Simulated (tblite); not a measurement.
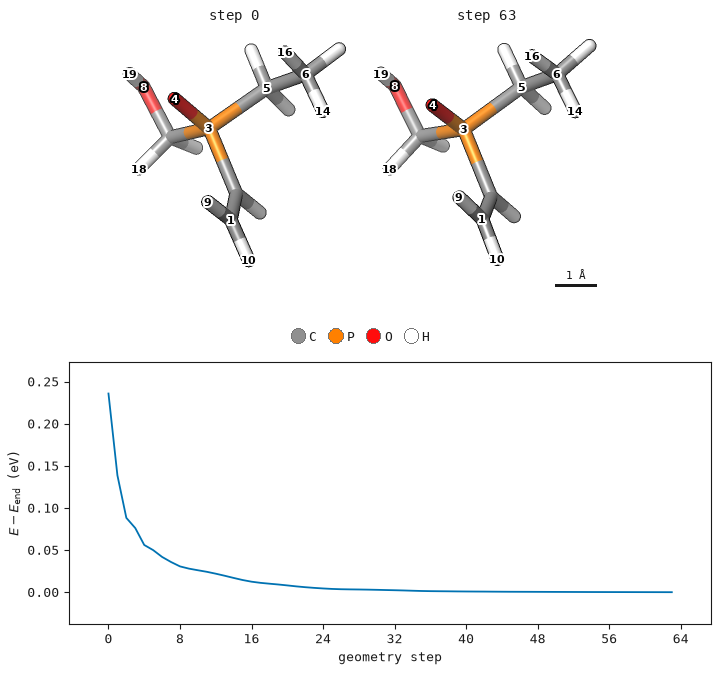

First and last geometry of a relaxation of C$_{5}$H$_{11}$O$_{2}$P, with the history of the run. The picture is a stick view, seen at a tilt.

All numbers below come from tblite 0.8.0, GFN2-xTB geometry optimisation, gas phase. 

Question: Read the history and describe the run.

Answer: It converged. The largest move after the best rigid fit is that of an O atom, 0.22 Å. Largest moves by element: O 0.22 Å, H 0.16 Å, C 0.10 Å, P 0.08 Å. Some distances before and after: C–P 1.758 → 1.813 Å, C–P 1.812 → 1.861 Å, O–P 1.512 → 1.470 Å, C–P 1.804 → 1.841 Å. Among the angles between lasting bonds that change: C–P–O 122.6° → 114.9°, P–C–C 113.3° → 108.6°, C–C–H 118.8° → 122.9°. Over 63 geometry steps the energy falls by 0.236 eV.

| step | E − E(0), eV |
| --- | --- |
| 0 | 0.0000 |
| 1 | -0.0971 |
| 2 | -0.1476 |
| 3 | -0.1597 |
| 4 | -0.1798 |
| 5 | -0.1859 |
| 6 | -0.1940 |
| 7 | -0.2000 |
| 8 | -0.2052 |
| 9 | -0.2079 |
| 10 | -0.2098 |
| 13 | -0.2163 |
| 16 | -0.2234 |
| 18 | -0.2257 |
| 21 | -0.2289 |
| 24 | -0.2314 |
| 27 | -0.2325 |
| 30 | -0.2330 |
| 32 | -0.2335 |
| 35 | -0.2344 |
| 38 | -0.2348 |
| 41 | -0.2351 |
| 43 | -0.2352 |
| 46 | -0.2353 |
| 49 | -0.2355 |
| 52 | -0.2356 |
| 55 | -0.2357 |
| 57 | -0.2357 |
| 60 | -0.2358 |
| 63 | -0.2358 |
